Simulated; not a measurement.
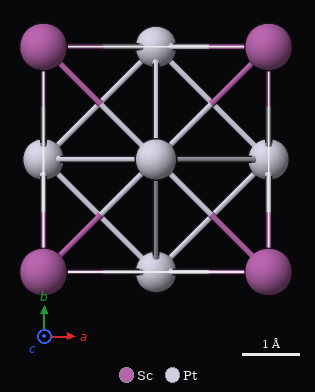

This is the input geometry for a relaxation of a crystal of ScPt3 (a generated structure, set up in Pm-3m) (coarse preliminary run). Style: ball-and-stick. Shown: the cell of the calculation, along the c axis.

Theory: DFT PBE, scalar-relativistic, plane waves, PAW.

Input
```yaml
crystal:
  lattice:
    - [3.9539979817, 0.0, 0.0]
    - [0.0, 3.9539979817, 0.0]
    - [0.0, 0.0, 3.9539979817]
  atoms:
    - { symbol: Sc, position: [0.0, 0.0, 0.0] }
    - { symbol: Pt, position: [0.0, 0.5, 0.5] }
    - { symbol: Pt, position: [0.5, 0.5, 0.0] }
    - { symbol: Pt, position: [0.5, 0.0, 0.5] }
basis:
  ecutwfc: 420
kpoints:
  mp_grid: { grid: [6, 6, 6] }
hamiltonian:
  xc: pbe
scf:
  occupations: { method: gaussian, width: 0.1 }
output:
  forces: true
  stress: true
  eigenvalues: true
relax:
  adjacent_minimum: "off"
  f_tol: 0.05
  max_steps: 80
  cell: { stress_tol: 0.5 }
```

Run as
```bash
dft run input.yaml --threads 4 --pin off --max-ram 10240MiB --backend cpu --events-out ev --progress --plain --runs-dir out
```

Question: What does the optimiser find from here?

Answer: No atom moves by more than 0.005 Å relative to the cell. The volume changes by +4.0 %, with a = b = c 3.954 → 4.006 Å (+1.3 %). Among the contacts that change: Pt2–Pt3 2.796 → 2.833 Å, Sc1–Pt2 2.796 → 2.833 Å. The space group stays Pm-3m (No. 221). The energy falls by 61.7 meV per cell of the calculation in 2 accepted moves (4 points after the start). All forces vanish by symmetry, so only the cell relaxes. The pressure goes from 8.45 to −0.09 GPa. The line search rejected the trial step at point 1 of the run. At 1 point the geometry stayed and the basis and grid were re-selected for the new cell (energy shift of 1.0 meV per cell of the calculation at most each time).

History of the run:

```csv
step,"E − E(0), meV/atom","pressure, GPa","volume, Å³/atom",note
0,0.00,8.45,15.454,
1,19.54,-10.26,17.069,rejected
2,-14.89,-0.98,16.144,
3,-15.17,-0.08,16.069,
4,-15.41,-0.09,16.069,"same geometry, new basis"
```

Final geometry:

```
CELL_PARAMETERS angstrom
4.00578 0.00000 0.00000
0.00000 4.00578 0.00000
0.00000 0.00000 4.00578
ATOMIC_POSITIONS crystal
Sc 0.00000 0.00000 0.00000
Pt 0.00000 0.50000 0.50000
Pt 0.50000 0.50000 0.00000
Pt 0.50000 0.00000 0.50000
```

After the run, drawn alike:

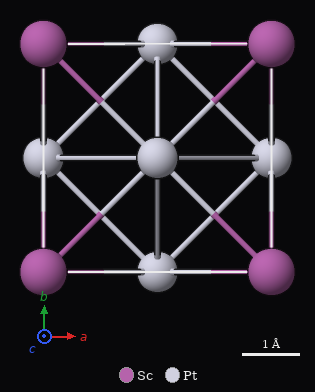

Time and hardware: the PBE cell relaxation behind this (4 atoms in its input) took 4.5 s of wall time on 4 threads of Arm Neoverse V1, with a peak memory of 0.4 GiB. The host was shared, so the time is rough. The program was a development build.
